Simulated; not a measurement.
# Geometry relaxation, with input and output: Sn₂₃MgO₄₈ (part 1 of 3)

- system: Sn₂₃MgO₄₈ (defect cell, 72 atoms in the cell)
- method: DFT, PBEsol, PAW, plane waves

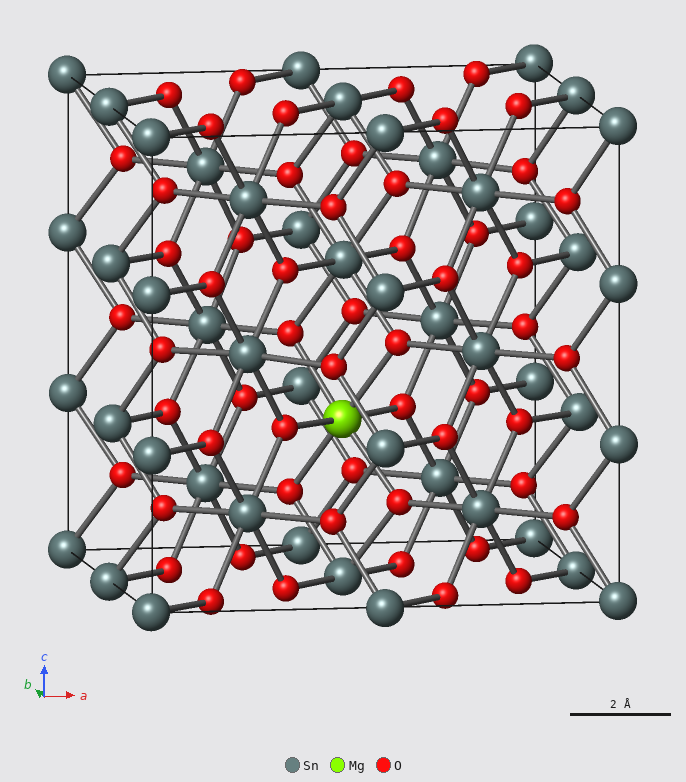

The input geometry (ball-and-stick view of the cell of the calculation, seen slightly off an axis). Near neighbours in the crystal (not all of them lie inside the picture): Sn has 6 O at 2.01 to 2.13 Å; Mg has 6 O at 2.03 to 2.13 Å; O has 3 Sn at 2.01 to 2.13 Å; O has 1 Mg at 2.03 to 2.13 Å and 2 Sn at 2.01 to 2.11 Å.

### The input
```yaml
crystal:
  lattice:
    - [9.538092, 0.000000, 0.000000]
    - [0.000000, 9.538092, 0.000000]
    - [0.000000, 0.000000, 9.636303]
  atoms:
    - { symbol: Sn, position: [0.997124, 0.999771, 0.001538] }
    - { symbol: Sn, position: [0.998618, 0.996985, 0.331516] }
    - { symbol: Sn, position: [0.998176, 0.000758, 0.668820] }
    - { symbol: Sn, position: [0.997751, 0.501904, 0.999455] }
    - { symbol: Sn, position: [0.004846, 0.499872, 0.332928] }
    - { symbol: Sn, position: [0.001057, 0.498252, 0.669817] }
    - { symbol: Sn, position: [0.498238, 0.999140, 0.998440] }
    - { symbol: Sn, position: [0.499983, 0.003080, 0.333634] }
    - { symbol: Sn, position: [0.498006, 0.996524, 0.663318] }
    - { symbol: Sn, position: [0.497178, 0.494645, 0.999647] }
    - { symbol: Sn, position: [0.499362, 0.497854, 0.665977] }
    - { symbol: Sn, position: [0.249159, 0.251665, 0.170468] }
    - { symbol: Sn, position: [0.248725, 0.247438, 0.506077] }
    - { symbol: Sn, position: [0.250846, 0.250506, 0.830594] }
    - { symbol: Sn, position: [0.248480, 0.750524, 0.168042] }
    - { symbol: Sn, position: [0.252611, 0.750267, 0.501322] }
    - { symbol: Sn, position: [0.248891, 0.748792, 0.834897] }
    - { symbol: Sn, position: [0.748699, 0.250655, 0.167822] }
    - { symbol: Sn, position: [0.749384, 0.252287, 0.500136] }
    - { symbol: Sn, position: [0.747947, 0.249692, 0.834314] }
    - { symbol: Sn, position: [0.750701, 0.748106, 0.167848] }
    - { symbol: Sn, position: [0.750324, 0.751654, 0.498242] }
    - { symbol: Sn, position: [0.745719, 0.748588, 0.836700] }
    - { symbol: Mg, position: [0.496414, 0.498550, 0.330662], spin: 0.286 }
    - { symbol: O, position: [0.152717, 0.153512, 0.999933] }
    - { symbol: O, position: [0.152005, 0.150376, 0.334492] }
    - { symbol: O, position: [0.154010, 0.150735, 0.668394] }
    - { symbol: O, position: [0.152888, 0.652060, 0.000721] }
    - { symbol: O, position: [0.149874, 0.652433, 0.333532] }
    - { symbol: O, position: [0.151467, 0.652822, 0.666538] }
    - { symbol: O, position: [0.654236, 0.152642, 0.000873] }
    - { symbol: O, position: [0.653981, 0.156075, 0.334197] }
    - { symbol: O, position: [0.654772, 0.154092, 0.667840] }
    - { symbol: O, position: [0.650981, 0.655989, 0.000110] }
    - { symbol: O, position: [0.653484, 0.653363, 0.332422], spin: 0.286 }
    - { symbol: O, position: [0.653103, 0.654468, 0.665409] }
    - { symbol: O, position: [0.347714, 0.345067, 0.997765] }
    - { symbol: O, position: [0.346015, 0.347521, 0.335641], spin: 0.286 }
    - { symbol: O, position: [0.347382, 0.348308, 0.666907] }
    - { symbol: O, position: [0.345639, 0.850146, 0.996974] }
    - { symbol: O, position: [0.349152, 0.846275, 0.332918] }
    - { symbol: O, position: [0.341358, 0.845144, 0.666016] }
    - { symbol: O, position: [0.846939, 0.348101, 0.001160] }
    - { symbol: O, position: [0.848224, 0.346269, 0.336828] }
    - { symbol: O, position: [0.849941, 0.348263, 0.665673] }
    - { symbol: O, position: [0.846798, 0.847416, 0.002575] }
    - { symbol: O, position: [0.847351, 0.846263, 0.332710] }
    - { symbol: O, position: [0.845098, 0.849018, 0.666327] }
    - { symbol: O, position: [0.096631, 0.401042, 0.165539] }
    - { symbol: O, position: [0.094536, 0.404432, 0.498752] }
    - { symbol: O, position: [0.098613, 0.401683, 0.833830] }
    - { symbol: O, position: [0.099434, 0.905266, 0.168568] }
    - { symbol: O, position: [0.098177, 0.902813, 0.500872] }
    - { symbol: O, position: [0.100709, 0.905125, 0.834542] }
    - { symbol: O, position: [0.601416, 0.400895, 0.166170], spin: 0.286 }
    - { symbol: O, position: [0.598281, 0.401680, 0.501754], spin: 0.286 }
    - { symbol: O, position: [0.596216, 0.403999, 0.836222] }
    - { symbol: O, position: [0.594648, 0.899008, 0.167326] }
    - { symbol: O, position: [0.595659, 0.902285, 0.501858] }
    - { symbol: O, position: [0.594325, 0.902787, 0.834056] }
    - { symbol: O, position: [0.403855, 0.093887, 0.170188] }
    - { symbol: O, position: [0.406113, 0.097174, 0.495743] }
    - { symbol: O, position: [0.404663, 0.094027, 0.832165] }
    - { symbol: O, position: [0.402020, 0.597626, 0.167081], spin: 0.286 }
    - { symbol: O, position: [0.402918, 0.596658, 0.500224], spin: 0.286 }
    - { symbol: O, position: [0.401047, 0.593227, 0.834182] }
    - { symbol: O, position: [0.902064, 0.095150, 0.167582] }
    - { symbol: O, position: [0.904948, 0.097741, 0.501835] }
    - { symbol: O, position: [0.906154, 0.095465, 0.832695] }
    - { symbol: O, position: [0.903063, 0.600103, 0.168147] }
    - { symbol: O, position: [0.905903, 0.599151, 0.501910] }
    - { symbol: O, position: [0.905611, 0.598499, 0.829409] }
  symmetry: { detect: false }
kpoints:
  mp_grid: { grid: [1, 1, 1], shift: [0.25, 0.25, 0.25] }
hamiltonian:
  xc: pbesol
magnetization:
  spin_polarized: true
scf:
  occupations: { method: fermi_dirac, width: 0.01 }
relax:
  f_tol: 0.03
  max_steps: 80
  escape_saddle: false
  adjacent_minimum: "off"
output:
  forces: true
  eigenvalues: true
  populations: true
```

Hardware: 1 × NVIDIA H100 80GB HBM3, 4 threads of AMD EPYC, 45 GiB of memory available, shared host.

Command:
```bash
dft run in.yaml --threads 4 --pin off --max-ram 42750MiB --runs-dir r --events-out ev --progress --plain --backend cuda --devices 0, --max-vram 37GiB
```

### Output
```
Pseudopotentials: kind: paw
Functional definition: PBEsol
  exchange = pbesol_x
  correlation = pbesol_c
Crystal: 72 atoms, lattice volume = 876.665 Å³
Basis set: ecut = 420 eV, 17113 PW (Γ), exchange–correlation on 128×128×144 points (8 copies of the dense FFT grid, shifted against one another)
Bands: 384, of which v1, the nominal top of the filled ones, is band 310 counted from 1 (309 counted from 0)
Symmetry: 1 space group operations
k-points: 1
Non-local potential: Sn, projectors of the file, l = 0: 2, l = 1: 2, l = 2: 2, l = 3: 2
Non-local potential: Mg, projectors of the file, l = 0: 3, l = 1: 2, l = 2: 1
Non-local potential: O, projectors of the file, l = 0: 2, l = 1: 2, l = 2: 1
PAW form: soft (Blöchl's): semilocal exchange-correlation on the pseudo side does not see the compensation charge
PAW frozen core: Sn, regenerated for the run's functional, and the local potential with it (the file was generated under x = pbe(κ = 0.804, μ = 0.2195149727645171), c = pbe(β = 0.06672455060314922))
PAW frozen core: Mg, regenerated for the run's functional, and the local potential with it (the file was generated under x = pbe(κ = 0.804, μ = 0.2195149727645171), c = pbe(β = 0.06672455060314922))
PAW frozen core: O, regenerated for the run's functional, and the local potential with it (the file was generated under x = pbe(κ = 0.804, μ = 0.2195149727645171), c = pbe(β = 0.06672455060314922))
PAW one-centre angular grid: Sn, 590 points (default); XC on 64 Gauss nodes
PAW one-centre angular grid: Mg, 110 points (default); XC on 64 Gauss nodes
PAW one-centre angular grid: O, 110 points (default); XC on 64 Gauss nodes
Initial density: superposition of atomic densities (chi_scale 0.1, normalization cell, long waves kept (reshape's long-wave potential 0.03 eV rms))
Starting moments: Σ|m| = 2.002 μB on 7 of 72 sites
Initial wavefunctions: pseudopotential atomic-orbital guess
Functional: x = pbesol(κ = 0.804, μ = 0.12345679012345678), c = pbesol(β = 0.046)
SCF iter   1: F=—  HF=-165685.933803 eV  |F-HF|=—  |Δ(HF+E_count)|=         —  Δρ=4.03e-2 (↑3.69e-2 ↓4.03e-2)  dr2=3.66e1  dr2_m=3.86e-1  M=0.008 μB ∫|m|=1.033 μB  β_m=0.30  ethr=3.10e-3  ⟨swp⟩=5.0  Hψ=2753  notcnv=0  defer=50
preconditioner: auto → Resta (q_TF=auto, 2.575 Å⁻¹)  ε∞=3.5  [insulator: Δε(μ)=0.112 eV  Ē_g=19.752 eV  σ=0.010 eV  W_gap=0.99  n_scr=250 (ndim 8)  ℏωp=31.0 eV  f_vac=0.000  D(μ)=0.75/eV (n_scr^D=0)  ε∞_Penn≈3.5]
spin=Collinear: Resta preconditioning applied to the charge; magnetization (m = ρ↑ − ρ↓) channel mixes plain (no charge-response kernel on spin).
SCF iter   2: F=—  HF=-165680.077806 eV  |F-HF|=—  |Δ(HF+E_count)|=    5.86e0  Δρ=2.70e-2 (↑2.61e-2 ↓2.70e-2)  dr2=1.46e1  dr2_m=1.94e-1  M=0.112 μB ∫|m|=0.921 μB  β_m=0.30  ethr=3.10e-3  ⟨swp⟩=2.0  Hψ=893  notcnv=0  defer=138
SCF iter   3: F=—  HF=-165677.078440 eV  |F-HF|=—  |Δ(HF+E_count)|=    3.00e0  Δρ=1.47e-2 (↑1.27e-2 ↓1.47e-2)  dr2=4.70e0  dr2_m=1.30e-1  M=0.000 μB ∫|m|=0.829 μB  β_m=0.30  ethr=2.36e-3  ⟨swp⟩=2.0  Hψ=1258  notcnv=0  defer=138
SCF iter   4: F=—  HF=-165676.451305 eV  |F-HF|=—  |Δ(HF+E_count)|=   6.27e-1  Δρ=7.79e-3 (↑7.79e-3 ↓7.20e-3)  dr2=8.98e-1  dr2_m=6.41e-2  M=0.006 μB ∫|m|=0.743 μB  β_m=0.30  ethr=7.58e-4  ⟨swp⟩=2.0  Hψ=893  notcnv=0  defer=138
SCF iter   5: F=—  HF=-165676.328785 eV  |F-HF|=—  |Δ(HF+E_count)|=   1.23e-1  Δρ=4.13e-3 (↑4.13e-3 ↓3.72e-3)  dr2=4.56e-1  dr2_m=3.93e-2  M=0.025 μB ∫|m|=0.673 μB  β_m=0.30  ethr=1.45e-4  ⟨swp⟩=2.0  Hψ=882  notcnv=0  defer=138
SCF iter   6: F=—  HF=-165676.325447 eV  |F-HF|=—  |Δ(HF+E_count)|=   3.34e-3  Δρ=2.64e-3 (↑2.54e-3 ↓2.64e-3)  dr2=1.40e-1  dr2_m=2.24e-2  M=0.002 μB ∫|m|=0.614 μB  β_m=0.30  ethr=7.35e-5  ⟨swp⟩=2.0  Hψ=800  notcnv=0  defer=138
SCF iter   7: F=—  HF=-165676.339940 eV  |F-HF|=—  |Δ(HF+E_count)|=   1.45e-2  Δρ=2.22e-3 (↑1.86e-3 ↓2.22e-3)  dr2=9.28e-2  dr2_m=1.36e-2  M=0.001 μB ∫|m|=0.579 μB  β_m=0.30  ethr=2.25e-5  ⟨swp⟩=2.0  Hψ=800  notcnv=0  defer=138
SCF iter   8: F=—  HF=-165676.355952 eV  |F-HF|=—  |Δ(HF+E_count)|=   1.60e-2  Δρ=1.80e-3 (↑1.22e-3 ↓1.80e-3)  dr2=5.47e-2  dr2_m=8.75e-3  M=0.001 μB ∫|m|=0.543 μB  β_m=0.30  ethr=1.50e-5  ⟨swp⟩=2.0  Hψ=639  notcnv=0  defer=138
Mixer restart at iter 8: flushing history
spin-set hold released at iteration 8 (site moments contracting): the magnetisation degrees of freedom join the quasi-Newton model from the next iteration; the mixer history was flushed
SCF iter   9: F=—  HF=-165676.359791 eV  |F-HF|=—  |Δ(HF+E_count)|=   3.84e-3  Δρ=1.94e-3 (↑1.89e-3 ↓1.94e-3)  dr2=1.32e-1  dr2_m=7.21e-3  M=0.000 μB ∫|m|=0.456 μB  β_m=0.24  ethr=8.82e-6  ⟨swp⟩=2.0  Hψ=1083  notcnv=0  defer=138
SCF iter  10: F=—  HF=-165676.356379 eV  |F-HF|=—  |Δ(HF+E_count)|=   3.41e-3  Δρ=1.12e-3 (↑8.56e-4 ↓1.12e-3)  dr2=1.23e-2  dr2_m=5.43e-3  M=0.000 μB ∫|m|=0.479 μB  β_m=0.12  ethr=8.82e-6  ⟨swp⟩=2.0  Hψ=879  notcnv=0  defer=138
SCF iter  11: F=—  HF=-165676.354788 eV  |F-HF|=—  |Δ(HF+E_count)|=   1.59e-3  Δρ=8.64e-4 (↑8.30e-4 ↓8.64e-4)  dr2=7.70e-3  dr2_m=4.19e-3  M=0.000 μB ∫|m|=0.441 μB  β_m=0.08  ethr=1.98e-6  ⟨swp⟩=2.0  Hψ=706  notcnv=0  defer=138
SCF iter  12: F=—  HF=-165676.356601 eV  |F-HF|=—  |Δ(HF+E_count)|=   1.81e-3  Δρ=6.40e-4 (↑6.40e-4 ↓5.90e-4)  dr2=1.42e-3  dr2_m=2.70e-3  M=0.000 μB ∫|m|=0.398 μB  β_m=0.24  ethr=1.24e-6  ⟨swp⟩=2.0  Hψ=644  notcnv=0  defer=138
SCF iter  13: F=—  HF=-165676.359370 eV  |F-HF|=—  |Δ(HF+E_count)|=   2.77e-3  Δρ=4.31e-4 (↑4.31e-4 ↓3.78e-4)  dr2=3.05e-4  dr2_m=1.23e-3  M=0.000 μB ∫|m|=0.342 μB  β_m=0.34  ethr=2.29e-7  ⟨swp⟩=2.0  Hψ=1252  notcnv=0  defer=138
SCF iter  14: F=—  HF=-165676.359882 eV  |F-HF|=—  |Δ(HF+E_count)|=   5.12e-4  Δρ=4.01e-4 (↑4.01e-4 ↓3.91e-4)  dr2=1.87e-4  dr2_m=1.21e-3  M=0.000 μB ∫|m|=0.358 μB  β_m=0.67  ethr=4.92e-8  ⟨swp⟩=2.0  Hψ=966  notcnv=0  defer=138
SCF iter  15: F=—  HF=-165676.360841 eV  |F-HF|=—  |Δ(HF+E_count)|=   9.59e-4  Δρ=4.50e-4 (↑3.82e-4 ↓4.50e-4)  dr2=7.24e-4  dr2_m=1.27e-3  M=0.000 μB ∫|m|=0.401 μB  β_m=0.84  ethr=3.01e-8  ⟨swp⟩=2.5  Hψ=1106  notcnv=0  defer=138
SCF iter  16: F=—  HF=-165676.362565 eV  |F-HF|=—  |Δ(HF+E_count)|=   1.72e-3  Δρ=5.33e-4 (↑4.74e-4 ↓5.33e-4)  dr2=1.25e-3  dr2_m=1.83e-3  M=0.000 μB ∫|m|=0.509 μB  β_m=0.46  ethr=3.01e-8  ⟨swp⟩=3.0  Hψ=1364  notcnv=0  defer=138
SCF iter  17: F=-165676.356777 eV  HF=-165676.365140 eV  |F-HF|=8.36e-3  |Δ(HF+E_count)|=   2.57e-3  Δρ=8.75e-4 (↑8.75e-4 ↓6.18e-4)  dr2=1.03e-2  dr2_m=3.04e-3  M=0.000 μB ∫|m|=0.645 μB  β_m=0.42  ethr=3.01e-8  ⟨swp⟩=3.5  Hψ=1520  notcnv=0  defer=138  recentre
SCF iter  18: F=-165676.364923 eV  HF=-165676.364463 eV  |F-HF|=4.60e-4  |Δ(HF+E_count)|=   6.78e-4  Δρ=6.06e-4 (↑5.20e-4 ↓6.06e-4)  dr2=6.86e-4  dr2_m=2.45e-3  M=0.000 μB ∫|m|=0.637 μB  β_m=0.48  ethr=3.01e-8  ⟨swp⟩=3.0  Hψ=1467  notcnv=0  defer=138
SCF iter  19: F=-165676.367600 eV  HF=-165676.367744 eV  |F-HF|=1.44e-4  |Δ(HF+E_count)|=   3.28e-3  Δρ=7.19e-4 (↑7.19e-4 ↓5.64e-4)  dr2=1.66e-3  dr2_m=3.12e-3  M=-0.000 μB ∫|m|=0.834 μB  β_m=0.94  ethr=3.01e-8  ⟨swp⟩=3.0  Hψ=1268  notcnv=0  defer=138
SCF iter  20: F=-165676.357787 eV  HF=-165676.368736 eV  |F-HF|=1.09e-2  |Δ(HF+E_count)|=   9.92e-4  Δρ=8.59e-4 (↑8.59e-4 ↓7.68e-4)  dr2=1.31e-2  dr2_m=3.02e-3  M=0.000 μB ∫|m|=0.835 μB  β_m=0.94  ethr=3.01e-8  ⟨swp⟩=3.0  Hψ=1371  notcnv=0  defer=138  recentre
at 4 of the mixer's solves, the last at iteration 20, it left a direction of its history that read negative out of its fit and stepped the other way along it
WARN: the starting moments were not kept: 3 of 7 ended reversed and 3 kept their direction, counting a site from 0.1 of the cell's largest site moment. The largest reversed, site 63 (counted from 0, in the order of the report's site_moments_mub), started with +0.286 μB and closes at -1.5e-1 μB in its sphere. The net magnetisation is 1.1e-6 μB in size, at most 0.1 of the 2.002 μB that the starting
relax step   1: F+E_penalty+E_count = -165676.37414646 eV  Δ(F+E_penalty+E_count) = +0.000e0 eV  max|allowed force component| = 1.980e0 eV/Å  Δτ_max = 0.0000 Å  (37 SCF iters, dr2 threshold 2.25e-5 eV, accepted)
Initial density: handed on by an earlier stage of this run
Starting moments: Σ|m| = 2.002 μB on 7 of 72 sites; this step starts from the density that it was given
Initial wavefunctions: those handed on with the density
preconditioner: auto → Resta (q_TF=auto, 2.575 Å⁻¹)  ε∞=3.6  [insulator: Δε(μ)=0.263 eV  Ē_g=19.319 eV  σ=0.010 eV  W_gap=1.00  n_scr=250 (ndim 8)  ℏωp=31.0 eV  f_vac=0.025  D(μ)=0.00/eV (n_scr^D=0)  ε∞_Penn≈3.6]
spin=Collinear: Resta preconditioning applied to the charge; magnetization (m = ρ↑ − ρ↓) channel mixes plain (no charge-response kernel on spin).
the starting moments were not kept: 3 of 7 ended reversed and 3 kept their direction, counting a site from 0.1 of the cell's largest site moment. The largest reversed, site 63 (counted from 0, in the order of the report's site_moments_mub), started with +0.286 μB and closes at -1.0e-1 μB in its sphere. The net magnetisation is 2.2e-6 μB in size, at most 0.1 of the 2.002 μB that the starting moment
```
